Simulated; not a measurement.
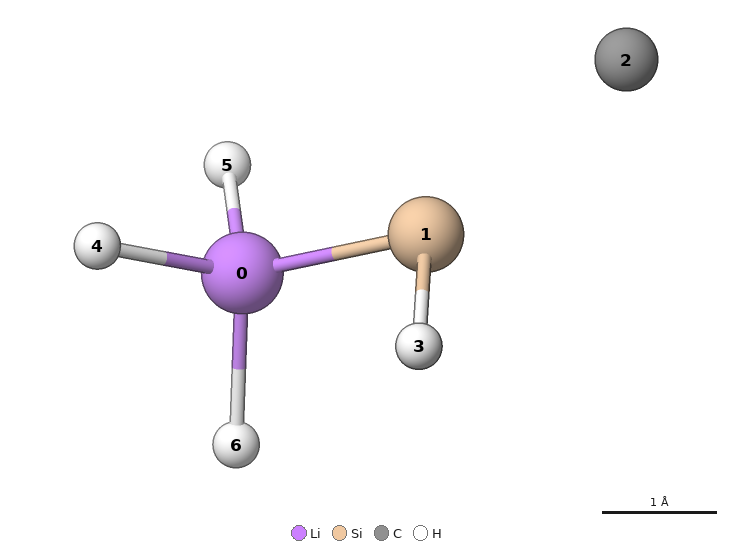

The structure as it stands in the input. Atoms are numbered from 0, in the order of the input.

The calculation was set up as follows.

```yaml
crystal:
  periodic: [false, false, false]
  atoms:
    - {symbol: Li, position_ang: [0.621848, 0.679656, 0.073880]}
    - {symbol: Si, position_ang: [-0.599193, -0.774736, -0.096653]}
    - {symbol: C, position_ang: [-2.947113, -0.896659, 0.157165]}
    - {symbol: H, position_ang: [0.290334, -1.938554, -0.457971]}
    - {symbol: H, position_ang: [1.405717, 0.925959, -1.287363]}
    - {symbol: H, position_ang: [-0.129315, 2.027321, 0.458137]}
    - {symbol: H, position_ang: [1.704884, 0.383394, 1.199652]}
basis:
  gaussian: {orbitals: def2-SVP}
magnetization: {spin_polarized: true, initial_magnetization: 1}
hamiltonian: {xc: pbe, dispersion: d4}
relax: {f_tol: 0.03, max_steps: 250}
```

Command:

```sh
dft run in.yaml --threads 2 --pin off --events-out ev --progress --plain --max-ram 4352MiB
```

Output (its end):

```
722 factors; their error is unknown
mean field -9172.13437966 eV, -337.0697213565 hartree, gradient 1.7e-5 eV, S^2 0.752924; 1 other end points of the search recorded, 0 dependent functions left out
the calculation of the forces begins
reference -9172.13443703 eV, -337.0697234649 hartree; 14, 13 occupied and 47, 48 virtual orbitals, 722 factors
Total energy: -9172.24824441 eV, -337.0739058090 hartree
Atom 0 at     0.393060     2.647260     0.530771 Å, force     0.000767     0.002667     0.000663 eV/Å
Atom 1 at     0.285558    -0.636053    -0.172858 Å, force    -0.003326     0.000588    -0.001523 eV/Å
Atom 2 at    -0.530323     0.968677     0.275429 Å, force     0.002329    -0.010390    -0.002696 eV/Å
Atom 3 at    -0.587449    -1.867660    -0.337614 Å, force     0.005215     0.002309     0.002208 eV/Å
Atom 4 at     1.070722    -0.521183    -1.472066 Å, force    -0.004315     0.003445    -0.000527 eV/Å
Atom 5 at    -1.634117     0.841503     0.379619 Å, force     0.005321     0.000465    -0.000421 eV/Å
Atom 6 at     1.349711    -1.026163     0.843567 Å, force    -0.005992     0.000917     0.002296 eV/Å
Dipole moment:     0.326480     1.301156     0.244836 e Å
```

Run time: the run behind this (7 atoms in its input) needed 73 s (wall time) on 2 threads of Arm Neoverse V1. The host was shared, and the program was a development build.
